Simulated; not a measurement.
## Pd(111) + 4 layers Zn(0001) / 5.0 Å vacuum / Pd(111): current against voltage

How does Pd(111) + 4 layers Zn(0001) / 5.0 Å vacuum / Pd(111) conduct as the bias rises, and where does the voltage fall?

Main program and level: unnamed code; plane-wave DFT, PBE, PAW files; density and current solved under bias between two reservoirs (Landauer), atoms on ideal sites; PAW set soft_1.

## (1) The structure

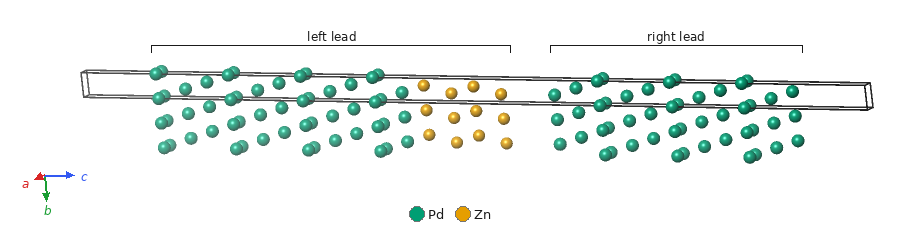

The cell as given, from the side, with the c axis across the page (palladium teal, zinc orange). 1×3×1 cells are drawn. Some periodic images of atoms are drawn too.

The cell holds 26 atoms: 22 Pd and 4 Zn. Cell: a = 2.751 Å, b = 2.751 Å, c = 73.164 Å, α = 90.0°, β = 90.0°, γ = 120.0°. It derives from Pd and Zn. Regions: left lead, 15 atoms (11 Pd and 4 Zn); right lead, 11 atoms (11 Pd). Vacuum lies along c.

## (2) The bias sweep

The density is solved on a 8×8 mesh with one point along the slab's normal, since vacuum closes the cell; the transmission takes a finer 18×18 mesh, because tunnelling weighs small parts of the zone. The current is taken at 300 K, and the energy step of 0.036 eV resolves that Fermi function; the density is filled with the wider smearing of 0.1 eV, which the coarser mesh needs. The outer part of each lead acts as a reservoir. Both signs of the bias are run because the two electrodes differ.

input.yaml

```yaml
crystal:
  lattice:
    - [2.7505039575, 0.0, 0.0]
    - [-1.3752519787, 2.3820063004, 0.0]
    - [0.0, 0.0, 73.1640838346]
  atoms:
    - { symbol: Pd, position: [0.0, 0.0, 0.0956753592] }
    - { symbol: Pd, position: [0.3333333333, 0.6666666667, 0.1263704347] }
    - { symbol: Pd, position: [0.6666666667, 0.3333333333, 0.1570655102] }
    - { symbol: Pd, position: [0.0, 0.0, 0.1877605857] }
    - { symbol: Pd, position: [0.3333333333, 0.6666666667, 0.2184556612] }
    - { symbol: Pd, position: [0.6666666667, 0.3333333333, 0.2491507367] }
    - { symbol: Pd, position: [0.0, 0.0, 0.2798458122] }
    - { symbol: Pd, position: [0.3333333333, 0.6666666667, 0.3105408877] }
    - { symbol: Pd, position: [0.6666666667, 0.3333333333, 0.3412359632] }
    - { symbol: Pd, position: [0.0, 0.0, 0.3719310387] }
    - { symbol: Pd, position: [0.3333333333, 0.6666666667, 0.4026261142] }
    - { symbol: Zn, position: [0.6666666667, 0.3333333333, 0.433839465] }
    - { symbol: Zn, position: [0.3333333333, 0.6666666667, 0.4655710912] }
    - { symbol: Zn, position: [0.6666666667, 0.3333333333, 0.4973027174] }
    - { symbol: Zn, position: [0.3333333333, 0.6666666667, 0.5290343436] }
    - { symbol: Pd, position: [0.3333333333, 0.6666666667, 0.5973738858] }
    - { symbol: Pd, position: [0.6666666667, 0.3333333333, 0.6280689613] }
    - { symbol: Pd, position: [0.0, 0.0, 0.6587640368] }
    - { symbol: Pd, position: [0.3333333333, 0.6666666667, 0.6894591123] }
    - { symbol: Pd, position: [0.6666666667, 0.3333333333, 0.7201541878] }
    - { symbol: Pd, position: [0.0, 0.0, 0.7508492633] }
    - { symbol: Pd, position: [0.3333333333, 0.6666666667, 0.7815443388] }
    - { symbol: Pd, position: [0.6666666667, 0.3333333333, 0.8122394143] }
    - { symbol: Pd, position: [0.0, 0.0, 0.8429344898] }
    - { symbol: Pd, position: [0.3333333333, 0.6666666667, 0.8736295653] }
    - { symbol: Pd, position: [0.6666666667, 0.3333333333, 0.9043246408] }
kpoints:
  mp_grid: { grid: [8, 8, 1] }
hamiltonian:
  xc: pbe
  pseudopotentials: { kind: paw, paw: { folder: soft_1 } }
scf:
  occupations: { method: fermi_dirac, width: 0.1 }
  max_iter: 80
output:
  current_voltage:
    leads: [[4, 5], [19, 20]]
    bias: [0.5, -0.5, 1.0, -1.0]
    kmesh: [18, 18]
    de: 0.036
    electrode_ends: [14, 15]
  write_potential: true
  write_density: true
  volumetric_format: npy
  elf: true
```

On the command line:

```bash
> dft run input.yaml --threads 4 --pin off --max-ram 15360MiB --backend cpu --events-out ev --progress --plain --runs-dir out
```

Numbers of over 12 decimals in the logs are rounded to 6 here.

The log of the run:

```text
Engine: dft, aarch64-unknown-linux-gnu
Pseudopotentials: kind: paw
Pseudopotential: Pd, paw, valence charge 18, recommended cutoff 420 eV (normal), soft_1/Pd.paw
Pseudopotential: Zn, paw, valence charge 12, recommended cutoff 420 eV (normal), soft_1/Zn.paw
Functional definition: PBE
  parameter kappa = 0.804
  parameter beta = 0.066725
  exchange = pbe_x(kappa = kappa, mu = beta*pi^2/3)
  correlation = pbe_c(beta = beta)
Crystal: 26 atoms, lattice volume = 479.350 Å³
Basis set: ecut = 420 eV, 9383 PW (Γ)
Bands: 267, of which v1, the nominal top of the filled ones, is band 222 counted from 1 (221 counted from 0)
Symmetry: 6 space group operations
Space group: P3m1 (ITA 156), of the structure as read, at distance tolerance 7.8e-5 Å
k-points: 10 of 64 (time reversal used)
Non-local potential: Pd, projectors of the file, l = 0: 2, l = 1: 2, l = 2: 2, l = 3: 1
Non-local potential: Zn, projectors of the file, l = 0: 2, l = 1: 2, l = 2: 3, l = 3: 1
PAW form: soft (Blöchl's): semilocal exchange-correlation on the pseudo side does not see the compensation charge
PAW one-centre angular grid: Pd, 590 points (default); XC on 64 Gauss nodes
PAW one-centre angular grid: Zn, 590 points (default); XC on 64 Gauss nodes
Initial wavefunctions: pseudopotential atomic-orbital guess
Functional: x = pbe(κ = 0.804, μ = 0.219515), c = pbe(β = 0.066725)
SCF iter   1: F=—  HF=-166701.135102 eV  |F-HF|=—  |Δ(HF+E_count)|=         —  Δρ=1.38e-1  dr2=4.29e2  ethr=3.10e-3  ⟨swp⟩=6.2  Hψ=11087  notcnv=0  defer=73
preconditioner: auto → LDOS  [metal: Δε(μ)=0.008 eV  Ē_g=8.103 eV  σ=0.100 eV  W_gap=0.02  n_scr=140 (ndim 8)  ℏωp=27.8 eV  f_vac=0.187  D(μ)=48.36/eV (n_scr^D=572)  β→1.0]
SCF iter   2: F=—  HF=-166706.447717 eV  |F-HF|=—  |Δ(HF+E_count)|=    5.31e0  Δρ=1.55e-1  dr2=1.42e2  ethr=3.10e-3  ⟨swp⟩=3.0  Hψ=6864  notcnv=0  defer=197
SCF iter   3: F=—  HF=-166678.838011 eV  |F-HF|=—  |Δ(HF+E_count)|=    2.76e1  Δρ=1.30e-2  dr2=2.44e0  ethr=3.10e-3  ⟨swp⟩=2.1  Hψ=5612  notcnv=0  defer=254
SCF iter   4: F=—  HF=-166678.913843 eV  |F-HF|=—  |Δ(HF+E_count)|=   7.58e-2  Δρ=8.05e-3  dr2=4.80e-1  ethr=5.50e-4  ⟨swp⟩=2.5  Hψ=4652  notcnv=0  defer=236
SCF iter   5: F=—  HF=-166678.861337 eV  |F-HF|=—  |Δ(HF+E_count)|=   5.25e-2  Δρ=2.87e-3  dr2=2.48e-1  ethr=1.08e-4  ⟨swp⟩=2.0  Hψ=3975  notcnv=0  defer=236
SCF iter   6: F=—  HF=-166678.869509 eV  |F-HF|=—  |Δ(HF+E_count)|=   8.17e-3  Δρ=1.71e-3  dr2=5.75e-2  ethr=5.60e-5  ⟨swp⟩=1.7  Hψ=3425  notcnv=0  defer=236
SCF iter   7: F=—  HF=-166678.870557 eV  |F-HF|=—  |Δ(HF+E_count)|=   1.05e-3  Δρ=7.44e-4  dr2=2.39e-2  ethr=1.29e-5  ⟨swp⟩=1.6  Hψ=2492  notcnv=0  defer=236
SCF iter   8: F=—  HF=-166678.870526 eV  |F-HF|=—  |Δ(HF+E_count)|=   3.17e-5  Δρ=2.90e-4  dr2=1.92e-3  ethr=5.39e-6  ⟨swp⟩=1.8  Hψ=2726  notcnv=0  defer=236
SCF iter   9: F=—  HF=-166678.870443 eV  |F-HF|=—  |Δ(HF+E_count)|=   8.25e-5  Δρ=9.86e-5  dr2=6.44e-4  ethr=4.32e-7  ⟨swp⟩=2.0  Hψ=3692  notcnv=0  defer=236
SCF iter  10: F=—  HF=-166678.870433 eV  |F-HF|=—  |Δ(HF+E_count)|=   9.71e-6  Δρ=5.13e-5  dr2=1.07e-4  ethr=1.45e-7  ⟨swp⟩=1.2  Hψ=2438  notcnv=0  defer=236
SCF iter  11: F=—  HF=-166678.870438 eV  |F-HF|=—  |Δ(HF+E_count)|=   5.09e-6  Δρ=1.93e-5  dr2=6.28e-6  ethr=2.41e-8  ⟨swp⟩=1.3  Hψ=2674  notcnv=0  defer=236
SCF iter  12: F=—  HF=-166678.870316 eV  |F-HF|=—  |Δ(HF+E_count)|=   1.23e-4  Δρ=8.13e-6  dr2=8.07e-7  ethr=1.41e-9  ⟨swp⟩=2.3  Hψ=3695  notcnv=0  defer=236
SCF iter  13: F=—  HF=-166678.870316 eV  |F-HF|=—  |Δ(HF+E_count)|=   5.23e-8  Δρ=3.59e-6  dr2=1.86e-7  ethr=1.82e-10  ⟨swp⟩=2.0  Hψ=3733  notcnv=0  defer=236
SCF iter  14: F=-166678.870315 eV  HF=-166678.870316 eV  |F-HF|=4.46e-8  |Δ(HF+E_count)|=   8.50e-9  Δρ=1.85e-6  dr2=4.63e-8  ethr=2.25e-11  ⟨swp⟩=14.7  Hψ=10862  notcnv=0
SCF 1 converged in 14 iterations: F = -166678.870315 eV  dr2 = 4.63e-8
[...]
bias +0 V, iteration  1: dr2 2.46e-1 eV, mean Fermi level 13.7083 eV
bias +0 V, iteration  2: dr2 6.91e-3 eV, mean Fermi level 13.7061 eV
bias +0 V, iteration  3: dr2 4.51e-3 eV, mean Fermi level 13.7094 eV
bias +0 V, iteration  4: dr2 4.04e-4 eV, mean Fermi level 13.7081 eV
bias +0 V, iteration  5: dr2 5.31e-5 eV, mean Fermi level 13.7083 eV
bias +0 V, iteration  6: dr2 7.16e-6 eV, mean Fermi level 13.7083 eV
bias +0 V, iteration  7: dr2 1.67e-6 eV, mean Fermi level 13.7083 eV
bias +0 V, iteration  8: dr2 4.09e-7 eV, mean Fermi level 13.7083 eV
bias +0 V, iteration  9: dr2 5.24e-8 eV, mean Fermi level 13.7083 eV
bias +0.5 V, iteration  1: dr2 3.05e3 eV, mean Fermi level 13.7523 eV
bias +0.5 V, iteration  2: dr2 9.05e2 eV, mean Fermi level 13.6938 eV
bias +0.5 V, iteration  3: dr2 5.07e-1 eV, mean Fermi level 13.6860 eV
bias +0.5 V, iteration  4: dr2 2.09e0 eV, mean Fermi level 13.6794 eV
bias +0.5 V, iteration  5: dr2 8.13e-2 eV, mean Fermi level 13.6779 eV
[...]
bias -1 V, iteration 13: dr2 8.43e-7 eV, mean Fermi level 13.7680 eV
bias -1 V, iteration 14: dr2 4.91e-7 eV, mean Fermi level 13.7680 eV
bias -1 V, iteration 15: dr2 2.37e-7 eV, mean Fermi level 13.7680 eV
bias -1 V, iteration 16: dr2 1.39e-7 eV, mean Fermi level 13.7680 eV
bias -1 V, iteration 17: dr2 3.55e-8 eV, mean Fermi level 13.7680 eV
transmission: 171 of 1702 steps passed
transmission: 341 of 1702 steps passed
[...]
transmission: 1813 of 1813 steps passed
WARN: The output density's exchange-correlation potential varies sharply where the density is thin. Do not read a vacuum level from v_tot or v_xc, or from such a field of the output density. On a cell that repeats whose density bears no net charge and no dipole along the vacuum's axis use v_es (v_loc + v_h of the components); under efield.dipole_correction with no amplitude use v_es + v_field, which holds any externa [...]
SCF converged after 14 iterations
Free energy (F): -166678.870315 eV
Harris-Foulkes:  -166678.870316 eV  (|F-HF|=4.46e-8)
Internal energy: -166677.470106 eV  (E = F + TS)
E sigma→0 (E₀):  -166678.170210 eV
Entropy (-TS):   -1.400210 eV (-53.854 meV/atom)
Fermi energy:    13.704161 eV
--- Per-component energies (eV) ---
  E_band       = -5083.298283
  E_kinetic    = 10462.037940
  E_local      = -658755.557625  (includes V_loc(G=0)·N_el)
  E_nonlocal   = 11425.993044
  E_hartree    = 323449.500689
  E_xc         = -3361.667710
  E_vxc        = -4058.746268  (∫ρ·V_xc dr)
  E_paw        = -91423.964326  (= ΣΔE_a)
  E_vpaw       = -11056.104980  (= ΣTr[D̂ρ^β])
  E_aug_tail   = 0.004281  (compensation charges beyond the density's cutoff)
  E_ewald      = 241526.183601
  E_smearing   = -1.400210  (= −TS)
  E_closure    = 0.000000  (closes the sum)
  Σ components = -166678.870315   (vs F -166678.870315, Δ=0.00e0)
--- Band table (eV; the first three rows and the last of 10) ---
  k-point 0: bands = [... 218 lower, 12.7332, 12.8860, 12.8860, 12.9578, 12.9578, 13.0444, 13.1293, 13.1293, ... 41 higher]
  k-point 1: bands = [... 218 lower, 12.6425, 12.7218, 12.7580, 12.7725, 12.8979, 12.9176, 12.9797, 13.0633, ... 41 higher]
  k-point 2: bands = [... 218 lower, 12.8826, 12.9089, 12.9940, 13.0323, 13.1240, 13.1758, 13.1888, 13.2412, ... 41 higher]
  k-point 9: bands = [... 218 lower, 13.6471, 13.6570, 13.6833, 13.9204, 15.4667, 15.5883, 16.0585, 17.1171, ... 41 higher]
--- Current–voltage curve ---
  leads      : [4, 5] from 7.00 to 29.46 and [19, 20] from 43.71 to 66.16 Å, reservoirs outside 21.29 and 51.87
  electrodes : end at 38.71 and 43.71 Å
  density    : 300 bands, filled at a thermal energy of 1.000e-1 eV; current at 300 K
  bias (V)   current (A)   every other point   every other energy   edges, levels   drop (V)   electrons moved   misfit (meV)   iterations
        +0      0.0000e0            0.0000e0             0.0000e0        0.0000e0     +0.000            0.00e0           31.8   9
      +0.5     8.6884e-7           8.6973e-7            8.6917e-7      3.0516e-10     +0.496           7.46e-3           32.0   13
      -0.5    -9.7075e-7          -1.0081e-6           -9.7052e-7      2.3250e-10     -0.496          -7.45e-3           32.1   7
        +1     1.9706e-6           1.9231e-6            1.9723e-6       6.3032e-9     +0.992           1.47e-2           32.1   16
        -1    -2.1391e-6          -2.1367e-6           -2.1390e-6       1.7457e-9     -0.991          -1.48e-2           32.4   17
  At 0 V the conductance is 1.6729e-6 S, 2.5534e13 S/m².
```

Elapsed: 21 min, on 4 threads of Arm Neoverse V1, shared host; peak memory 3.8 GiB.

This step gave:

```yaml
free_energy: -166678.8703 eV
energy_at_zero_smearing: -166678.1702 eV
fermi_energy: 13.70 eV
conductance_at_0_v: 2.55e13 S/m²
conductance_at_0_v_per_cell: 0.02159 G₀
current_at_0p5_v: 8.69e-7 A
voltage_drop_at_0p5_v: 0.4962 V
current_at_minus_0p5_v: -9.71e-7 A
voltage_drop_at_minus_0p5_v: -0.4962 V
current_at_1_v: 1.97e-6 A
voltage_drop_at_1_v: 0.9915 V
current_at_minus_1_v: -2.14e-6 A
voltage_drop_at_minus_1_v: -0.9914 V
cell_area: 6.552 Å²
i_v_at_the_lowest_positive_bias_per_cell: 0.02243 G₀
```

Cell area 6.552 Å². Table of current through one cell, I by bias:

| bias (V) | current through one cell, I (μA) |
| --- | --- |
| -1.000 | -2.14 |
| -0.500 | -0.971 |
| 0.000 | 0 |
| 0.500 | 0.869 |
| 1.000 | 1.97 |

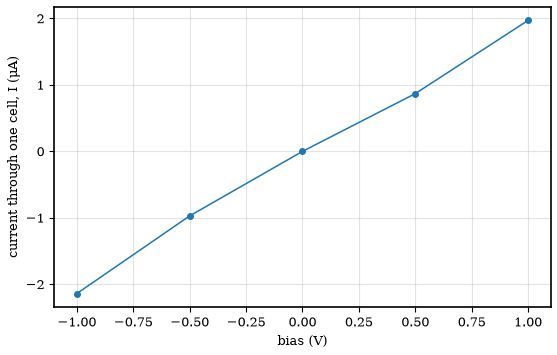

Current through one cell, I against bias.

Curves for up to five of the biases; the window between the two Fermi levels is ±V/2. Transmission per spin, zone mean against energy, zero at the mean Fermi level; read off at these points:

| energy (eV) | 0 V | 0.5 V | -0.5 V | 1 V | -1 V |
| --- | --- | --- | --- | --- | --- |
| -0.60 | - | - | - | 0.0381 | 0.0222 |
| -0.43 | - | 0.0296 | 0.0337 | 0.0214 | 0.0262 |
| -0.40 | - | 0.0337 | 0.0257 | 0.0210 | 0.0254 |
| -0.32 | - | 0.0246 | 0.0225 | 0.0364 | 0.0255 |
| -0.20 | 0.0314 | 0.0222 | 0.0265 | 0.0236 | 0.0237 |
| -0.11 | 0.0227 | 0.0219 | 0.0305 | 0.0230 | 0.0232 |
| 0.00 | 0.0214 | 0.0221 | 0.0242 | 0.0231 | 0.0292 |
| 0.20 | 0.0223 | 0.0226 | 0.0232 | 0.0276 | 0.0290 |
| 0.40 | - | 0.0251 | 0.0250 | 0.0261 | 0.0277 |
| 0.60 | - | - | - | 0.0284 | 0.0299 |

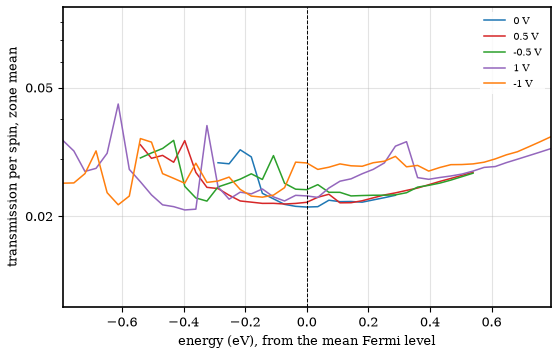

Transmission per spin, zone mean, plotted against energy.

Table of open channels of the leads at 0 V, zone mean by energy, zero at the Fermi level:

| energy (eV) | channels left | channels right |
| --- | --- | --- |
| -0.288 | 1.98 | 1.98 |
| -0.252 | 2.07 | 2.13 |
| -0.216 | 2.02 | 2.02 |
| -0.180 | 2 | 1.94 |
| -0.144 | 1.87 | 1.83 |
| -0.108 | 1.83 | 1.85 |
| -0.072 | 1.63 | 1.59 |
| -0.036 | 1.43 | 1.43 |
| 0.000 | 1.30 | 1.30 |
| 0.036 | 1.02 | 1.02 |
| 0.072 | 1.00 | 1.04 |
| 0.108 | 0.910 | 0.910 |
| 0.144 | 0.910 | 0.910 |
| 0.180 | 0.929 | 0.781 |
| 0.216 | 0.651 | 0.651 |
| 0.252 | 0.642 | 0.605 |
| 0.288 | 0.485 | 0.485 |

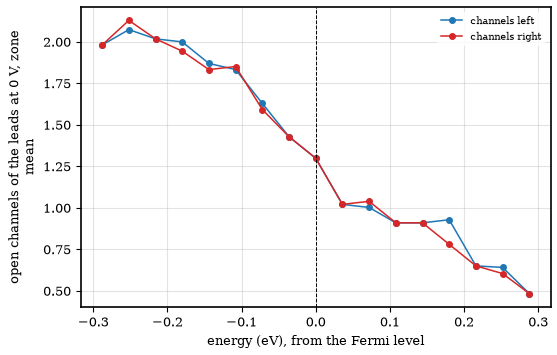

Open channels of the leads at 0 V, zone mean against energy.

Hartree potential energy less that at 0 V, planar mean against z:

| z (Å) | 0.5 V (eV) | -0.5 V (eV) | 1 V (eV) | -1 V (eV) |
| --- | --- | --- | --- | --- |
| 0 | -0.0335 | 0.0270 | -0.0635 | 0.0581 |
| 10 | 0.220 | -0.219 | 0.439 | -0.440 |
| 20 | 0.218 | -0.218 | 0.434 | -0.437 |
| 30 | 0.216 | -0.216 | 0.430 | -0.432 |
| 40 | 0.169 | -0.162 | 0.340 | -0.317 |
| 50 | -0.278 | 0.279 | -0.557 | 0.555 |
| 60 | -0.279 | 0.280 | -0.560 | 0.559 |
| 70 | -0.179 | 0.173 | -0.352 | 0.348 |

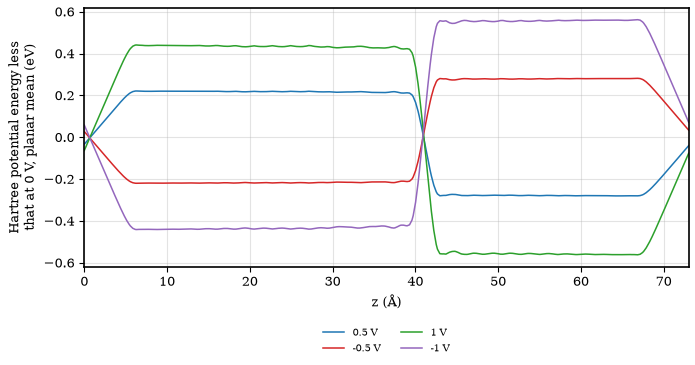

Hartree potential energy less that at 0 V, planar mean, plotted against z.

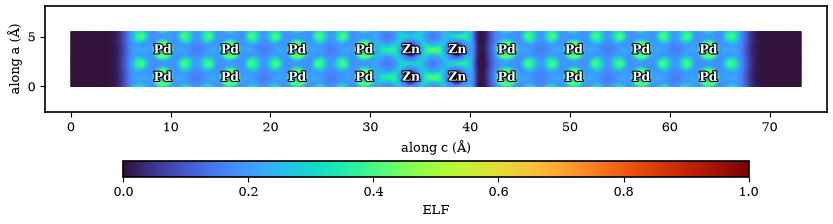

ELF in the ca plane at fractional y = 0.667, with atoms of Pd and Zn within 0.2 Å of it. It is the smooth field of the valence electrons, not physical close to the nuclei.

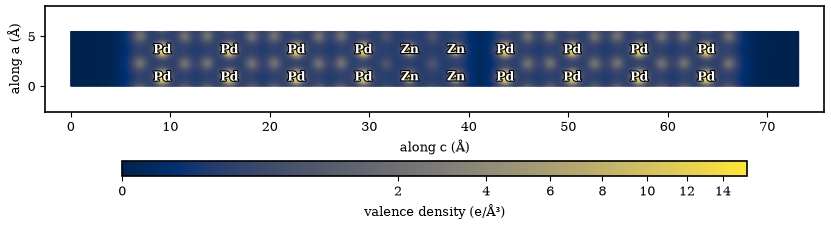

Valence density in the ca plane at fractional y = 0.667, with atoms of Pd and Zn within 0.2 Å of it. It is the smooth field of the valence electrons, not physical close to the nuclei. The colour scale is stretched toward low values.

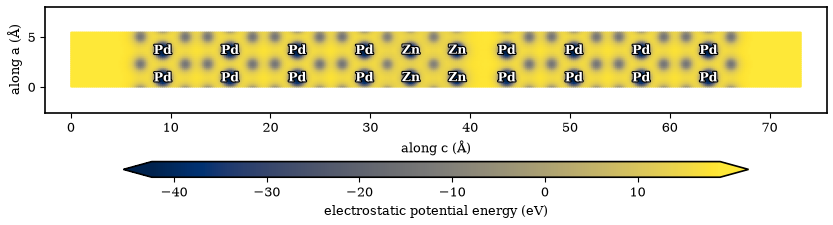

Electrostatic potential energy in the ca plane at fractional y = 0.667, with atoms of Pd and Zn within 0.2 Å of it. With pseudopotentials it is smooth inside the atoms' cores, unlike the true potential.

The biased cycles converged, and the potential of a lead differs from one period to the next by at most 32 meV, within some hundredths of an eV as wanted.

By hand: at 1 V the transmission averages 0.0255 per spin between −V/2 and V/2, so I ≈ G0 T V = 7.748×10⁻⁵ S × 0.0255 × 1 V = 2.0e-6 A, against 2.0e-6 A from the program's sum.

## (3) Differences of the sweep

This step: plane-wave DFT, PBE, PAW files; density and current solved under bias between two reservoirs (Landauer), differences of the sweep; PAW set soft_1.

Table of dI/dV by differences by bias:

| bias (V) | dI/dV by differences (G0 a cell) |
| --- | --- |
| -0.750 | 0.0302 |
| -0.250 | 0.0251 |
| 0.250 | 0.0224 |
| 0.750 | 0.0284 |

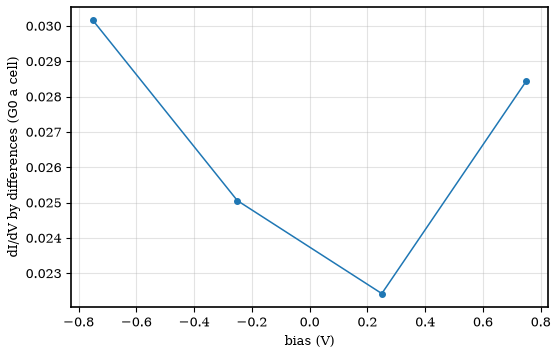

dI/dV by differences, plotted against bias.

Rectification, by row:

| \|V\| (V) | I(+V) / \|I(-V)\| |
| --- | --- |
| 0.5 | 0.895 |
| 1 | 0.9212 |

## (4) What came out

| Property | Result |
| --- | --- |
| conductance at 0 V | 2.6e13 S/m² |
| current density at -1 V | -3.26e13 A/m² |
| current density at -0.5 V | -1.48e13 A/m² |
| current density at 0.5 V | 1.33e13 A/m² |
| current density at 1 V | 3.01e13 A/m² |
| voltage drop at 1 V | 0.992 V |

In words: The junction passes 3.0e13 A/m² at 1 V and has a conductance of 2.6e13 S/m² at 0 V. With 0.022 G0 per surface cell the junction is in the tunnelling regime. 99.2 % of the bias falls between the cuts in the two leads at 1 V, the rest at the reservoirs. From 0.5 to 1 V in size, I/V changes by a factor of 1.1 on the positive branch (near linear) and 1.1 on the negative one (near linear). At ±1 V the two directions differ by 8.6 % (11 % on the half mesh), too little to show a rectification. On every other k-point the current differs by up to 3.8 % (at -0.5 V), a sign, though no proof, that the mesh serves. Zn(0001) is stretched by 3.2 % in plane to fit Pd(111), at its own atomic volume.

[Logs are printed without paths, hosts, clocks, repeated set-up lines and the standing remarks that a program may print on its own settings, such as how far it seeks lower states.]

[Hosts, paths, dates, database ids (printed as entryN), source tags and the programs' standing remarks are cut or masked in the printed files.]
